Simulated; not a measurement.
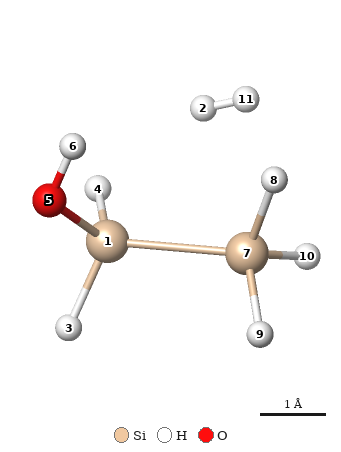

Starting structure of Si2H8O. A ball-and-stick model, seen from a free direction.

The run was meant to prepare an end point of a later path (reaction) calculation, from a guessed geometry; whether the relaxed structure still is that end point isn't judged here.

These are results of RKS PBE/6-31G*, not measurements.

Input file:
```yaml
crystal:
  periodic: [false, false, false]
  atoms:
    - { symbol: Si, position_ang: [0.335719, -0.374532, -0.388907] }
    - { symbol: H, position_ang: [-0.332538, -0.33205, 2.195876] }
    - { symbol: H, position_ang: [1.165777, 0.152642, -1.521605] }
    - { symbol: H, position_ang: [-0.087282, 0.813187, 0.435854] }
    - { symbol: O, position_ang: [-0.98668, -1.137942, -1.121544] }
    - { symbol: H, position_ang: [-1.55912, -1.623316, -0.490197] }
    - { symbol: Si, position_ang: [1.493118, -1.871785, 0.84692] }
    - { symbol: H, position_ang: [0.576138, -2.857714, 1.519087] }
    - { symbol: H, position_ang: [2.413567, -2.668223, -0.034703] }
    - { symbol: H, position_ang: [2.327672, -1.224128, 1.913213] }
    - { symbol: H, position_ang: [-0.150271, -0.829439, 2.673207] }
basis:
  gaussian: { orbitals: "6-31G*" }
hamiltonian:
  xc: pbe
relax:
  f_tol: 0.03
  max_steps: 50
```

Command:
```bash
dft run input.yaml --threads 1 --pin off --max-ram 2048MiB --backend cpu --events-out ev --progress --plain --runs-dir out
```

> Predict the outcome.

Over 16 accepted moves (19 points after the start) the energy falls by 26.3 kJ/mol. Largest force component: 1.2 eV/Å at the start, 0.021 eV/Å at the end. The line search rejected the trial steps at points 4, 12, 16 of the run, counted from 0. The forces were under the threshold at step 11 (counted from 0), but the run went on from there. The largest move after the best rigid fit is that of H11, 1.25 Å. By element the largest moves are H 1.25 Å, O 0.38 Å, Si 0.30 Å. Some distances before and after: Si1–Si7 2.260 → 2.358 Å, H2–H11 0.713 → 0.752 Å, Si1–O5 1.694 → 1.688 Å, O5–H6 0.981 → 0.976 Å. Among the angles between lasting bonds that change: O5–Si1–Si7 109.7° → 113.6°, H4–Si1–Si7 111.5° → 108.4°, Si1–Si7–H10 112.8° → 110.0°. Among other motions, groups turn about Si1–Si7 by about 20°.

Final geometry:

```xyz
11

Si    0.3450   -0.4557   -0.5234
H    -0.6188    0.0263    2.9704
H     1.2032    0.2983   -1.4921
H    -0.2123    0.5314    0.4737
O    -0.8634   -1.1502   -1.4762
H    -1.4748   -1.7325   -0.9869
Si    1.6495   -2.0344    0.6448
H     0.7963   -2.8721    1.5579
H     2.3661   -2.9658   -0.2909
H     2.6754   -1.3307    1.4896
H    -0.6702   -0.2680    3.6602
```

The end point in the same view:

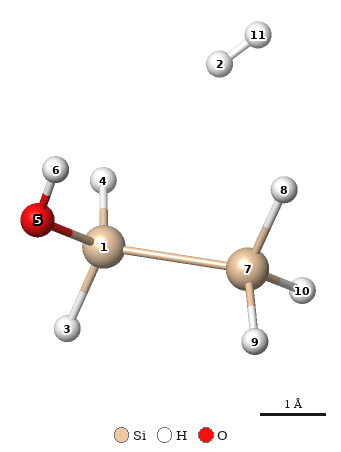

Timing: the PBE/6-31G* relaxation behind this (11 atoms in its input) took 46 s of wall time on one thread of Arm Neoverse V1, with a peak memory of 0.11 GiB. The host was shared with other jobs. The program was a development build.
